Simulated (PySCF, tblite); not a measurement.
# C₆H₁₆BNO: infrared bands, NMR shifts and electronic excitations in gas and solvents, part 2 of 3

tblite 0.8.0 and PySCF 2.14.0. Atoms count from 0. Earlier steps stand in the parts before.

## (5) Shielding tensors: PBE0/pcSseg-1

Job settings and geometry (Å):

```
{"job": {"kind": "nmr", "xc": "PBE0", "basis": "pcSseg-1"}, "charge": 0, "multiplicity": 1}
C      1.940057     0.700180    -0.219974
C      2.065685    -0.549901     0.258184
C      3.295817    -0.966592     1.016987
B      0.968913    -1.654673     0.002542
N     -0.346572    -1.343574    -0.320623
C     -1.402427    -2.280411    -0.595367
O     -1.398277     1.444416    -0.365487
C     -1.359883     1.936547     0.943167
C     -2.447918     1.952811    -1.132561
H      2.719930     1.457299    -0.067885
H      1.057130     1.019815    -0.783698
H      4.015877    -0.142539     1.140048
H      3.806112    -1.798682     0.503374
H      3.035893    -1.347144     2.019426
H      1.266806    -2.831716     0.092372
H     -0.641152    -0.368022    -0.389457
H     -1.794870    -2.172407    -1.622343
H     -1.028715    -3.307944    -0.485563
H     -2.255312    -2.154657     0.095045
H     -2.274639     1.669196     1.506946
H     -0.487491     1.488971     1.439036
H     -1.252102     3.037809     0.957955
H     -2.373020     1.516377    -2.138262
H     -2.390504     3.054731    -1.220990
H     -3.435870     1.693141    -0.704678
```

Method: GIAO PBE0/pcSseg-1 NMR shielding, non-relativistic, gas phase.

What it wrote:

```text
coarse grid: 19672 points
cycle   1  E = -392.4252200048  dE =  5.899e-01  |g| = 6.076e-01  |ddm| = 4.050e+00
cycle   2  E = -392.3824549246  dE =  4.277e-02  |g| = 7.883e-01  |ddm| = 1.184e+00
cycle   3  E = -392.5076261863  dE = -1.252e-01  |g| = 1.069e-01  |ddm| = 7.157e-01
cycle   4  E = -392.5096642620  dE = -2.038e-03  |g| = 3.212e-02  |ddm| = 9.151e-02
cycle   5  E = -392.5098963699  dE = -2.321e-04  |g| = 8.761e-03  |ddm| = 3.000e-02
cycle   6  E = -392.5099119895  dE = -1.562e-05  |g| = 4.363e-03  |ddm| = 1.053e-02
cycle   7  E = -392.5099168391  dE = -4.850e-06  |g| = 8.475e-04  |ddm| = 4.014e-03
final grid: 186608 points
cycle   8  E = -392.5708016221  dE = -4.828e-05  |g| = 1.281e-02  |ddm| = 3.095e-02
cycle   9  E = -392.5707798790  dE =  2.174e-05  |g| = 1.688e-02  |ddm| = 1.917e-02
cycle  10  E = -392.5708366693  dE = -5.679e-05  |g| = 1.953e-03  |ddm| = 1.087e-02
cycle  11  E = -392.5708375146  dE = -8.453e-07  |g| = 2.010e-04  |ddm| = 1.618e-03
cycle  12  E = -392.5708375199  dE = -5.213e-09  |g| = 1.445e-04  |ddm| = 2.929e-04
cycle  13  E = -392.5708375251  dE = -5.234e-09  |g| = 3.765e-05  |ddm| = 1.456e-04
cycle  14  E = -392.5708375254  dE = -3.292e-10  |g| = 8.651e-06  |ddm| = 3.312e-05
converged SCF energy = -392.5708375254

GIAO shielding tensors (ppm)
atom      isotropic    diamagn.    paramagn.     s11        s22        s33       span
  0 C       54.902     260.161    -205.259    -56.415     74.060    147.061    203.476
  1 C       27.871     263.313    -235.442    -95.226      2.270    176.569    271.795
  2 C      155.720     245.542     -89.822    138.136    146.627    182.396     44.260
  3 B       64.637     198.952    -134.315     32.810     59.816    101.286     68.476
  4 N      141.267     329.415    -188.149     22.927    179.037    221.836    198.908
  5 C      147.517     242.205     -94.688    128.466    130.001    184.085     55.618
  6 O      326.196     404.991     -78.796    299.887    313.795    364.906     65.019
  7 C      125.151     247.018    -121.867     96.087     98.313    181.052     84.965
  8 C      124.567     241.546    -116.979     94.078     97.027    182.596     88.518
  9 H       25.727      33.036      -7.309     23.287     25.385     28.509      5.222
 10 H       25.411      37.662     -12.252     21.404     27.003     27.825      6.421
 11 H       29.684      28.594       1.090     26.180     28.840     34.034      7.854
 12 H       29.182      27.259       1.922     25.640     27.419     34.485      8.845
 13 H       29.362      29.128       0.235     26.039     27.885     34.163      8.124
 14 H       26.526      33.073      -6.547     25.099     25.294     29.184      4.086
 15 H       25.034      39.424     -14.390     14.970     23.198     36.935     21.965
 16 H       28.501      28.793      -0.292     24.246     26.514     34.742     10.496
 17 H       28.281      28.571      -0.290     24.637     27.380     32.827      8.191
 18 H       28.483      29.523      -1.041     24.223     26.804     34.422     10.199
 19 H       28.316      30.856      -2.540     24.903     26.094     33.952      9.048
 20 H       27.420      33.680      -6.260     22.872     27.543     31.845      8.973
 21 H       28.316      30.084      -1.767     25.049     25.741     34.159      9.110
 22 H       27.439      29.828      -2.390     23.522     25.438     33.356      9.834
 23 H       28.108      27.488       0.620     24.295     25.755     34.274      9.980
 24 H       28.146      28.132       0.014     24.279     26.053     34.106      9.827
```

Run time: 61 s. Hardware: 1 thread of Arm Neoverse V1, shared host; peak memory 1.2 GiB.

Shifts follow as δ = σ(reference) − σ, with reference shieldings (ppm) from runs at the same level and on the same kind of geometry: ¹H TMS 31.27, ¹³C TMS 184.4, ¹⁵N NH3 265.7, ¹⁷O H2O 334.6, ¹¹B BF3·OEt2 100.7. The references are single molecules in the gas phase, so shifts against H2O, NH3, PH3, H3PO4 or CFCl3 are not on the usual liquid scales and can be off by tens of ppm. Each atom is listed at this fixed geometry, with no averaging over motion; a spectrum would average atoms that exchange fast.

```
atoms  σ (ppm)  δ (ppm)
   C1     27.9    156.5
   C0     54.9    129.5
   C8    124.6     59.8
   C7    125.2     59.3
   C5    147.5     36.9
   C2    155.7     28.7
  H15    25.03     6.23
  H10    25.41     5.86
   H9    25.73     5.54
  H14    26.53     4.74
  H20    27.42     3.85
  H22    27.44     3.83
  H23    28.11     3.16
  H24    28.15     3.12
  H17    28.28     2.99
  H19    28.32     2.95
  H21    28.32     2.95
  H18    28.48     2.78
  H16    28.50     2.77
  H12    29.18     2.09
  H13    29.36     1.90
  H11    29.68     1.58
   B3     64.6     36.1
   N4    141.3    124.4
   O6    326.2      8.4
```

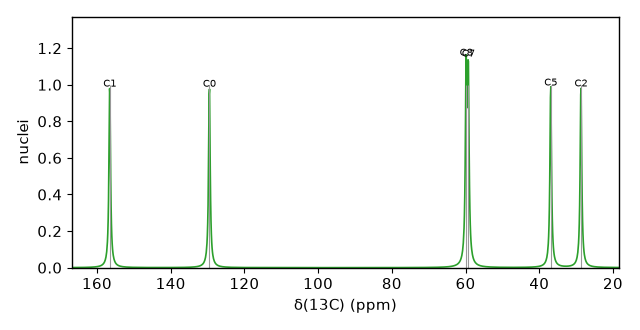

¹³C lines at the computed shifts, without couplings. Lines are broadened to a width of 0.51 ppm (Lorentzian).

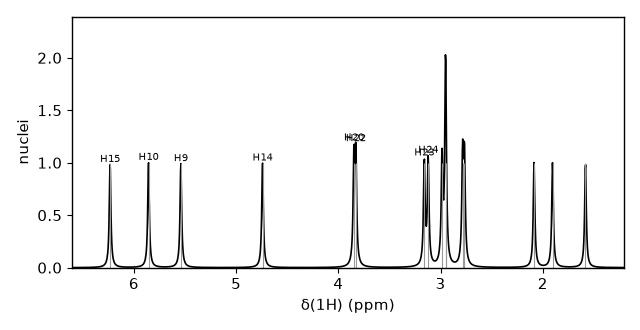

¹H lines at the computed shifts, without couplings. Lines are broadened to a width of 0.02 ppm (Lorentzian).

Charges from the same density, by scheme (e):

| atoms | Mulliken | IAO | Hirshfeld | ESP fit |
| --- | --- | --- | --- | --- |
| C0 | -0.16 | -0.30 | -0.11 | -0.49 |
| C1 | -0.50 | -0.10 | -0.06 | 0.25 |
| C2 | -0.21 | -0.40 | -0.12 | -0.53 |
| B3 | 0.37 | 0.07 | 0.10 | -0.01 |
| N4 | -0.54 | -0.35 | -0.16 | -0.16 |
| C5 | -0.10 | -0.29 | -0.06 | -0.25 |
| O6 | -0.54 | -0.37 | -0.10 | -0.04 |
| C7 | -0.06 | -0.20 | -0.03 | -0.17 |
| C8 | -0.04 | -0.20 | -0.03 | -0.30 |

IAO charges:

C0 -0.30; C1 -0.10; C2 -0.40; B3 0.07; N4 -0.35; C5 -0.29; O6 -0.37; C7 -0.20; C8 -0.20; H9 0.13; H10 0.14; H11 0.13; H12 0.14; H13 0.14; H14 -0.02; H15 0.26; H16 0.13; H17 0.15; H18 0.13; H19 0.12; H20 0.16; H21 0.12; H22 0.16; H23 0.12; H24 0.12

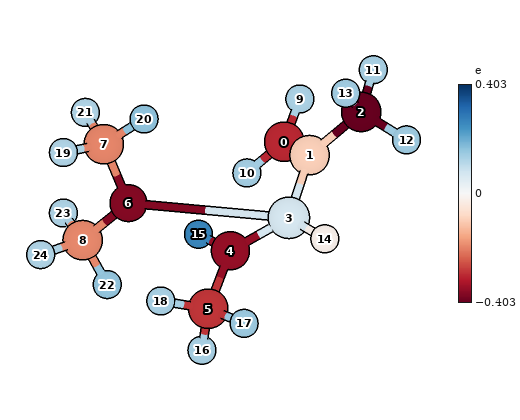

IAO charges, as colours on the atoms.

Mayer bond orders: C0–C1 1.95, C1–C2 1.07, C1–B3 0.90, B3–N4 1.40, N4–C5 0.99, B3–O6 0.00, O6–C7 0.91, O6–C8 0.93.

Orbitals, density, ELF and potential are computed afterwards from the orbital file.

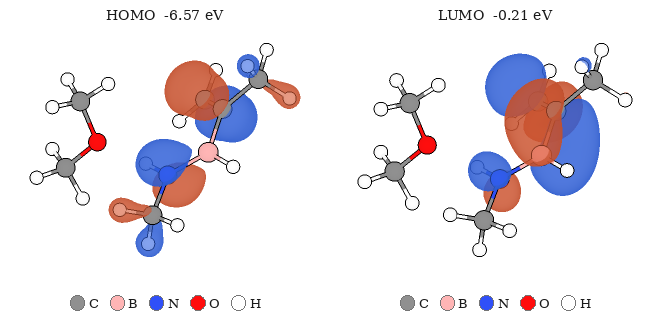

Frontier orbitals at PBE0/pcSseg-1; each surface holds 70 % of the orbital's density, blue and red mark the sign.

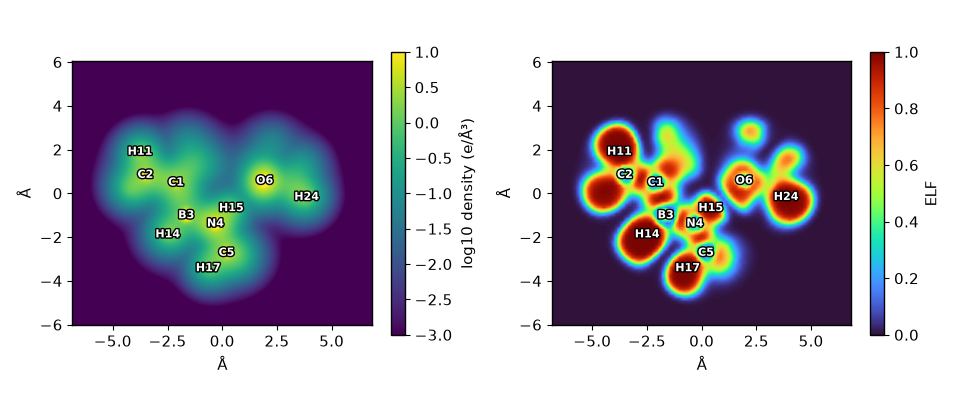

Density (left) and ELF (right) in a plane through or near 11 of the atoms.

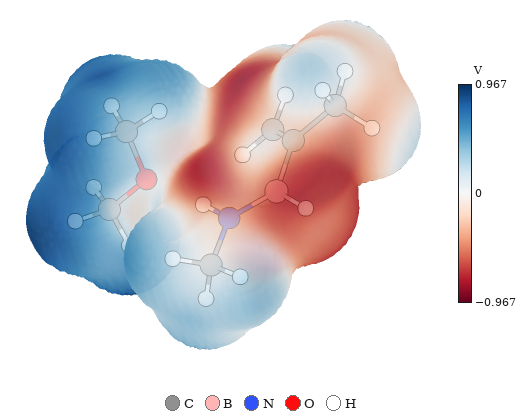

Electrostatic potential on the surface of density 0.002 e/bohr³; red is low, blue high. It runs from -0.97 V near C0 to 0.89 V near H22.

## (6) Ultraviolet spectrum: B3LYP/def2-SVPD

Same as in step 5 but for these lines:

```diff
@@ -1,2 +1,2 @@
-{"job": {"kind": "nmr", "xc": "PBE0", "basis": "pcSseg-1"}, "charge": 0, "multiplicity": 1}
+{"job": {"kind": "uv", "xc": "B3LYP", "basis": "def2-SVPD", "ip": true}, "charge": 0, "multiplicity": 1}
 C      1.940057     0.700180    -0.219974
```

Method: TDDFT B3LYP/def2-SVPD, vertical, gas phase, core orbitals frozen in the response.

What it wrote:

```text
coarse grid: 19672 points
cycle   1  E = -392.6683937266  dE =  4.734e-01  |g| = 6.612e-01  |ddm| = 9.957e+00
cycle   2  E = -392.5696018989  dE =  9.879e-02  |g| = 9.656e-01  |ddm| = 2.640e+00
cycle   3  E = -392.7685828557  dE = -1.990e-01  |g| = 1.298e-01  |ddm| = 1.453e+00
cycle   4  E = -392.7718355331  dE = -3.253e-03  |g| = 3.987e-02  |ddm| = 2.476e-01
cycle   5  E = -392.7722143293  dE = -3.788e-04  |g| = 9.772e-03  |ddm| = 8.712e-02
cycle   6  E = -392.7722341971  dE = -1.987e-05  |g| = 4.960e-03  |ddm| = 2.734e-02
cycle   7  E = -392.7722407170  dE = -6.520e-06  |g| = 1.177e-03  |ddm| = 1.011e-02
final grid: 186608 points
cycle   8  E = -392.8485991516  dE = -7.527e-05  |g| = 7.944e-03  |ddm| = 2.669e-01
cycle   9  E = -392.8485865818  dE =  1.257e-05  |g| = 1.085e-02  |ddm| = 3.537e-02
cycle  10  E = -392.8486146500  dE = -2.807e-05  |g| = 1.576e-03  |ddm| = 1.764e-02
cycle  11  E = -392.8486152657  dE = -6.157e-07  |g| = 2.310e-04  |ddm| = 2.444e-03
cycle  12  E = -392.8486152755  dE = -9.829e-09  |g| = 1.409e-04  |ddm| = 8.224e-04
cycle  13  E = -392.8486152802  dE = -4.705e-09  |g| = 3.538e-05  |ddm| = 2.451e-04
cycle  14  E = -392.8486152805  dE = -2.899e-10  |g| = 6.564e-06  |ddm| = 8.973e-05
converged SCF energy = -392.8486152805

Static polarisability (au): isotropic 110.202, principal 87.498 116.616 126.492

Singlet excitations
state   eV       nm        f      main configurations
  1   5.4760    226.4   0.17760   H->L 0.95
  2   5.8675    211.3   0.00478   H->L+1 0.95
  3   6.0501    204.9   0.00269   H-3->L 0.94
  4   6.3756    194.5   0.06389   H-1->L 0.77, H->L+6 0.08
  5   6.4574    192.0   0.00351   H-2->L 0.94
  6   6.4837    191.2   0.00096   H->L+2 0.87
  7   6.6510    186.4   0.02338   H->L+3 0.77
  8   6.8691    180.5   0.01539   H->L+4 0.65, H->L+3 0.11, H-1->L+1 0.10
  9   6.9074    179.5   0.03004   H-2->L+1 0.89
 10   6.9982    177.2   0.00198   H-1->L+1 0.73, H->L+4 0.10

Triplet excitations (Tamm-Dancoff, eV): 3.7170 5.0262 5.5749 5.8275
Vertical ionisation energy (delta-SCF) = 8.3665 eV
```

Wall time 5.5 min (1 thread of Arm Neoverse V1, shared host); peak memory 1.4 GiB.

Frontier orbitals and where they lie:

```
orbital     eV                       atoms
 HOMO−3  -7.95  B3 26 %, C1 24 %, H14 12 %
 HOMO−2  -7.74   O6 57 %, C8 10 %, C7 10 %
 HOMO−1  -7.51   N4 31 %, B3 14 %, C1 14 %
   HOMO  -6.42   C0 28 %, N4 23 %, C1 22 %
   LUMO  -0.56   C0 24 %, C1 23 %, B3 21 %
 LUMO+1   0.14   C8 19 %, C7 13 %, H24 7 %
 LUMO+2   0.81   B3 23 %, C2 13 %, C8 10 %
```

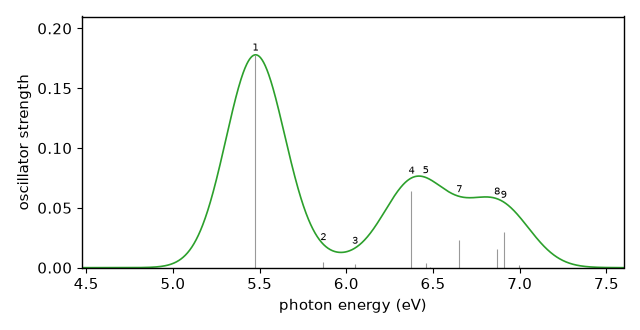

Absorption spectrum from the 10 singlet states computed; above the last one it falls off for lack of states. Lines are broadened to a width of 0.40 eV (Gaussian).

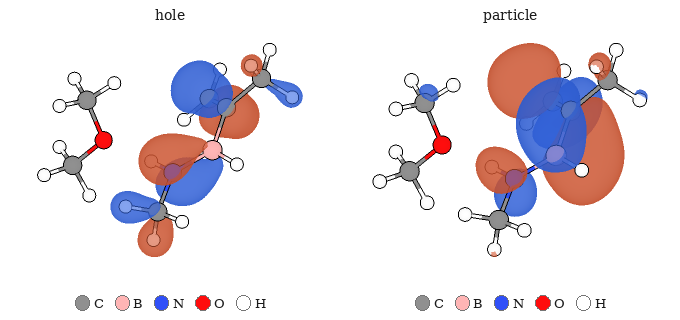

Leading natural transition orbitals of singlet state 1: the electron leaves the hole (left) for the particle orbital (right).

Further results of this job:

```
           property  computed
  dipole moment (D)      3.37
polarisability (Å³)     16.33
 HOMO–LUMO gap (eV)      5.86
      −ε(HOMO) (eV)      6.42
```

## (7) Shielding tensors: HF/pcSseg-1

Same as in step 6 but for these lines:

```diff
@@ -1,2 +1,2 @@
-{"job": {"kind": "uv", "xc": "B3LYP", "basis": "def2-SVPD", "ip": true}, "charge": 0, "multiplicity": 1}
+{"job": {"kind": "nmr", "xc": "HF", "basis": "pcSseg-1", "pop": false}, "charge": 0, "multiplicity": 1}
 C      1.940057     0.700180    -0.219974
```

With the program's defaults for keys left out, this is: GIAO HF/pcSseg-1 NMR shielding, non-relativistic, gas phase.

What it wrote:

```text
final grid: 186608 points
cycle   1  E = -390.3330447913  dE =  1.331e+00  |g| = 6.288e-01  |ddm| = 3.931e+00
cycle   2  E = -390.4388913446  dE = -1.058e-01  |g| = 2.669e-01  |ddm| = 6.135e-01
cycle   3  E = -390.4530187544  dE = -1.413e-02  |g| = 9.108e-02  |ddm| = 2.055e-01
cycle   4  E = -390.4550114649  dE = -1.993e-03  |g| = 1.656e-02  |ddm| = 8.754e-02
cycle   5  E = -390.4550851888  dE = -7.372e-05  |g| = 3.415e-03  |ddm| = 1.810e-02
cycle   6  E = -390.4550905136  dE = -5.325e-06  |g| = 7.831e-04  |ddm| = 5.997e-03
cycle   7  E = -390.4550908932  dE = -3.796e-07  |g| = 3.121e-04  |ddm| = 1.578e-03
cycle   8  E = -390.4550909405  dE = -4.727e-08  |g| = 9.979e-05  |ddm| = 5.326e-04
cycle   9  E = -390.4550909481  dE = -7.617e-09  |g| = 3.670e-05  |ddm| = 2.152e-04
cycle  10  E = -390.4550909489  dE = -8.401e-10  |g| = 1.181e-05  |ddm| = 7.982e-05
converged SCF energy = -390.4550909489

GIAO shielding tensors (ppm)
atom      isotropic    diamagn.    paramagn.     s11        s22        s33       span
  0 C       59.550     259.046    -199.496    -71.207     93.191    156.666    227.874
  1 C       37.441     264.698    -227.257   -101.399     25.761    187.962    289.361
  2 C      165.138     242.101     -76.963    149.347    158.346    187.720     38.373
  3 B       74.609     196.497    -121.888     42.783     72.245    108.801     66.018
  4 N      168.305     330.683    -162.378     54.137    212.819    237.957    183.820
  5 C      157.446     238.205     -80.759    141.342    142.138    188.856     47.514
  6 O      351.831     406.605     -54.773    329.846    341.702    383.947     54.101
  7 C      137.646     243.802    -106.156    113.654    113.823    185.460     71.807
  8 C      136.962     237.741    -100.779    111.572    112.476    186.838     75.266
  9 H       26.116      33.295      -7.179     23.321     25.384     29.642      6.321
 10 H       25.831      37.363     -11.532     21.460     27.240     28.794      7.334
 11 H       30.001      28.554       1.447     25.901     29.229     34.872      8.971
 12 H       29.678      27.605       2.073     25.823     27.628     35.583      9.760
 13 H       29.895      28.980       0.916     26.208     28.189     35.289      9.081
 14 H       27.131      33.570      -6.439     25.230     26.458     29.705      4.474
 15 H       25.826      39.135     -13.309     14.720     23.532     39.227     24.507
 16 H       29.058      28.757       0.301     24.473     27.033     35.669     11.196
 17 H       28.780      28.872      -0.092     24.613     27.711     34.016      9.402
 18 H       29.055      29.353      -0.298     24.414     27.348     35.403     10.989
 19 H       28.882      31.161      -2.279     25.513     26.344     34.790      9.277
 20 H       28.020      33.066      -5.045     23.047     28.187     32.827      9.779
 21 H       28.880      30.607      -1.727     25.659     25.948     35.033      9.374
 22 H       28.029      29.372      -1.343     23.702     26.152     34.233     10.531
 23 H       28.683      27.851       0.833     24.739     26.198     35.114     10.375
 24 H       28.730      28.299       0.432     24.939     26.347     34.906      9.967
```

Wall time 24 s (1 thread of Arm Neoverse V1, shared host); peak memory 1.1 GiB.

Key values: δ C1 153.4, C0 131.3, C8 53.9, C7 53.2, H15 5.86, H10 5.85 ppm.

## (8) Nuclear shieldings: PBE0/pcSseg-1 in acetonitrile

Same as in step 7 but for these lines:

```diff
@@ -1,2 +1,2 @@
-{"job": {"kind": "nmr", "xc": "HF", "basis": "pcSseg-1", "pop": false}, "charge": 0, "multiplicity": 1}
+{"job": {"kind": "nmr", "xc": "PBE0", "basis": "pcSseg-1", "solvent": "acetonitrile", "pop": true}, "charge": 0, "multiplicity": 1}
 C      1.940057     0.700180    -0.219974
```

Level: GIAO PBE0/pcSseg-1 NMR shielding, non-relativistic, IEF-PCM acetonitrile.

What it wrote:

```text
coarse grid: 19672 points
cycle   1  E = -392.4372939256  dE =  5.785e-01  |g| = 5.895e-01  |ddm| = 4.050e+00
cycle   2  E = -392.4082335603  dE =  2.906e-02  |g| = 7.344e-01  |ddm| = 1.060e+00
cycle   3  E = -392.5139340514  dE = -1.057e-01  |g| = 1.004e-01  |ddm| = 6.183e-01
cycle   4  E = -392.5157287610  dE = -1.795e-03  |g| = 2.846e-02  |ddm| = 8.366e-02
cycle   5  E = -392.5159107443  dE = -1.820e-04  |g| = 6.737e-03  |ddm| = 2.446e-02
cycle   6  E = -392.5159203272  dE = -9.583e-06  |g| = 2.669e-03  |ddm| = 6.782e-03
final grid: 186608 points
cycle   7  E = -392.5767650143  dE = -4.656e-05  |g| = 1.317e-02  |ddm| = 3.095e-02
cycle   8  E = -392.5767378174  dE =  2.720e-05  |g| = 1.784e-02  |ddm| = 1.840e-02
cycle   9  E = -392.5768017245  dE = -6.391e-05  |g| = 1.980e-03  |ddm| = 1.072e-02
cycle  10  E = -392.5768026438  dE = -9.193e-07  |g| = 1.847e-04  |ddm| = 1.623e-03
cycle  11  E = -392.5768026489  dE = -5.078e-09  |g| = 1.268e-04  |ddm| = 2.296e-04
cycle  12  E = -392.5768026521  dE = -3.225e-09  |g| = 3.088e-05  |ddm| = 1.029e-04
cycle  13  E = -392.5768026523  dE = -2.236e-10  |g| = 7.303e-06  |ddm| = 3.139e-05
converged SCF energy = -392.5768026523

GIAO shielding tensors (ppm)
atom      isotropic    diamagn.    paramagn.     s11        s22        s33       span
  0 C       54.286     260.335    -206.050    -57.037     71.686    148.208    205.245
  1 C       27.529     263.560    -236.031    -95.341      1.061    176.866    272.208
  2 C      156.620     246.057     -89.437    139.310    147.112    183.438     44.128
  3 B       65.207     199.010    -133.803     32.107     62.569    100.944     68.837
  4 N      136.024     329.596    -193.573     12.557    172.352    223.162    210.605
  5 C      147.987     242.351     -94.364    128.760    130.292    184.908     56.148
  6 O      329.175     405.232     -76.058    303.603    314.876    369.044     65.441
  7 C      125.449     247.430    -121.982     96.143     98.294    181.909     85.766
  8 C      124.809     241.737    -116.928     94.007     96.881    183.540     89.533
  9 H       25.556      32.966      -7.410     23.161     25.163     28.344      5.183
 10 H       25.352      37.615     -12.262     21.310     26.966     27.782      6.472
 11 H       29.557      28.521       1.035     25.982     28.663     34.025      8.044
 12 H       29.195      27.282       1.913     25.623     27.406     34.554      8.931
 13 H       29.282      29.068       0.214     25.930     27.752     34.165      8.235
 14 H       26.659      33.526      -6.867     25.329     25.341     29.308      3.979
 15 H       24.714      39.211     -14.497     14.727     22.881     36.535     21.808
 16 H       28.352      28.530      -0.178     24.087     26.337     34.631     10.544
 17 H       28.279      28.467      -0.188     24.567     27.403     32.866      8.298
 18 H       28.316      29.244      -0.927     24.044     26.599     34.307     10.263
 19 H       28.114      30.712      -2.598     24.724     25.822     33.796      9.072
 20 H       27.621      33.942      -6.321     23.068     27.718     32.076      9.007
 21 H       28.132      29.986      -1.854     24.887     25.491     34.016      9.129
 22 H       27.382      29.691      -2.309     23.438     25.344     33.363      9.925
 23 H       27.959      27.308       0.651     24.122     25.554     34.201     10.079
 24 H       27.970      27.912       0.059     24.101     25.809     34.002      9.901
```

It took 49 s on 1 thread of Arm Neoverse V1, shared host; peak memory 1.3 GiB.

Key values: δ C1 157.9, C0 131.2, C8 60.7, C7 60.0, H15 6.53, H10 5.89 ppm.

[end of part 2 of 3]
